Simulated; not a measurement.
# C5H6 (Bicyclo[2.1.0]pent-2-ene): PBE-QIDH/6-31G(d) (spherical functions)

What is the electronic atomisation energy of C5H6 (Bicyclo[2.1.0]pent-2-ene) at PBE-QIDH/6-31G* (spherical functions)? 

The calculation is run with an electronic-structure code.

27 further runs of the same task are left out: 27 set aside as unsound or not needed.

## 1. The structure to begin with

The species is C5H6 (11 atoms), meant as a singlet with charge 0. SMILES: `C1=CC2CC12`. Geometry: relaxed at PBE0-D4/def2-TZVP.

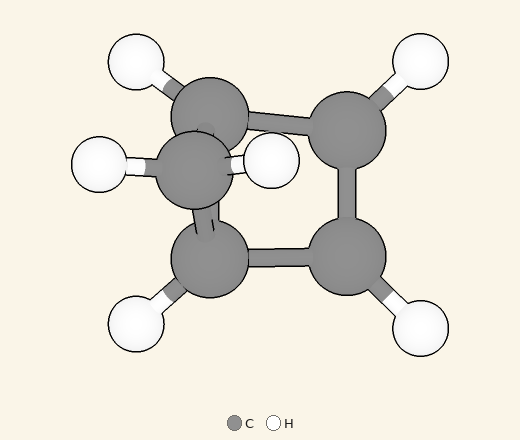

Viewed from a chosen angle; carbon grey, hydrogen white.

## 2. The energy at PBE-QIDH/6-31G(d) (spherical functions)

run.yaml reads:

```yaml
crystal:
  periodic: [false, false, false]
  atoms:
    - symbol: C
      position_ang: [-0.775430, 0.257690, -1.077650]
    - symbol: C
      position_ang: [-0.823310, -0.948120, -0.502220]
    - symbol: C
      position_ang: [0.469570, -0.737160, 0.251180]
    - symbol: C
      position_ang: [0.353180, 0.507710, 1.093220]
    - symbol: C
      position_ang: [0.523760, 0.626810, -0.399740]
    - symbol: H
      position_ang: [-1.478230, 0.838770, -1.662710]
    - symbol: H
      position_ang: [-1.579880, -1.721260, -0.441070]
    - symbol: H
      position_ang: [1.295670, -1.427440, 0.353340]
    - symbol: H
      position_ang: [-0.604660, 0.757910, 1.537840]
    - symbol: H
      position_ang: [1.223850, 0.759660, 1.693780]
    - symbol: H
      position_ang: [1.395470, 1.085430, -0.845960]
basis:
  gaussian:
    orbitals: 6-31G_st_-spherical.json
total_charge: 0
hamiltonian:
  xc: {name: PBE-QIDH}
correlation:
  frozen_orbitals: {C: 1, H: 0}
accuracy: high
output: {orbitals: {seedname: orbitals}}
```

The basis set 6-31G* is read from a file made from the Basis Set Exchange's data (not shown).

Launch:

```sh
dft run run.yaml --threads 1 --pin off --max-ram 3480MiB --events-out events.jsonl --progress --plain --runs-dir runs
```

Standard output:

```text
Warning: RAYON_NUM_THREADS=1 ignored (pool sized by the plan → 1); use --threads N
Functional definition: PBE-QIDH
  name "PBE-QIDH"
  parameter a = 3^(-1/3)
  parameter c = 1/3
  exchange = (1 - a)*pbe_x + a*exact_x
  correlation = (1 - c)*pbe_c + c*(mp2_os + mp2_ss)
2091 factors; integrals over basis functions are off by at most 3.5e-9 eV
mean field evaluation 1: about -5261.8049 eV, gradient 3.0e1 eV
mean field evaluation 2: about -5261.8012 eV, gradient 3.0e1 eV
mean field evaluation 4: about -5264.1608 eV, gradient 2.6e0 eV
mean field evaluation 8: about -5264.1790 eV, gradient 2.3e-2 eV
mean field evaluation 16: about -5264.1790 eV, gradient 2.1e-6 eV
mean field -5264.17899344 eV, -193.4550098203 hartree, gradient 4.5e-8 eV, S^2 0.000000; 0 other end points of the search recorded, 0 dependent functions left out
5 core orbitals not correlated: weight in the atoms' cores, before any rotation towards them, 1.000 or more for the frozen orbitals, at most 0.000 for the correlated occupied ones
reference -5264.17899413 eV, -193.4550098456 hartree; 13, 13 occupied and 64, 64 virtual orbitals, 2091 factors
second order -19.67388710 eV of doubles, -0.00000000 eV of singles
Total energy: -5270.73695650 eV, -193.6960105174 hartree
```

Run time: 11 s. Hardware: 1 thread of Arm Neoverse V1, shared host; peak memory 0.28 GiB.

## 3. The C atom

in.yaml reads:

```yaml
crystal:
  periodic: [false, false, false]
  atoms:
    - {symbol: C, position_ang: [0.000000, 0.000000, 0.000000]}
basis:
  gaussian: {orbitals: 6-31G_st_-spherical.json}
magnetization: {spin_polarized: true, initial_magnetization: 2}
accuracy: high
correlation: {frozen_orbitals: {C: 1}}
hamiltonian: {xc: {name: PBE-QIDH}}
```

The basis set 6-31G* is read from a file made from the Basis Set Exchange's data (not shown).

Run the same way, it converges to -37.78314 Eh (log not shown).

## 4. The H atom

in.yaml reads:

```yaml
crystal:
  periodic: [false, false, false]
  atoms:
    - symbol: H
      position_ang: [0.000000, 0.000000, 0.000000]
basis:
  gaussian: {orbitals: "6-31G*"}
magnetization: {spin_polarized: true, initial_magnetization: 1}
accuracy: high
hamiltonian: {xc: {name: PBE-QIDH}}
correlation: {frozen_orbitals: {H: 0}}
```

Run the same way, it converges to -0.50012 Eh (log not shown).

## 5. Results

Level: PBE-QIDH/6-31G* (spherical functions), 5 core orbitals frozen.

```
                                     quantity          value
                       molecule: total energy  -193.69601 Eh
  molecule: HOMO energy (SCF part's orbitals)       -7.87 eV
  molecule: LUMO energy (SCF part's orbitals)        2.57 eV
molecule: HOMO–LUMO gap (SCF part's orbitals)       10.44 eV
                         C atom: total energy   -37.78314 Eh
                                 C atom: ⟨S²⟩          2.003
                         H atom: total energy    -0.50012 Eh
                                 H atom: ⟨S²⟩          0.750
                electronic atomisation energy      48.425 eV
```

Taking the molecule apart into free atoms costs 48.43 eV (1117 kcal/mol), before zero-point energy and without spin-orbit coupling.
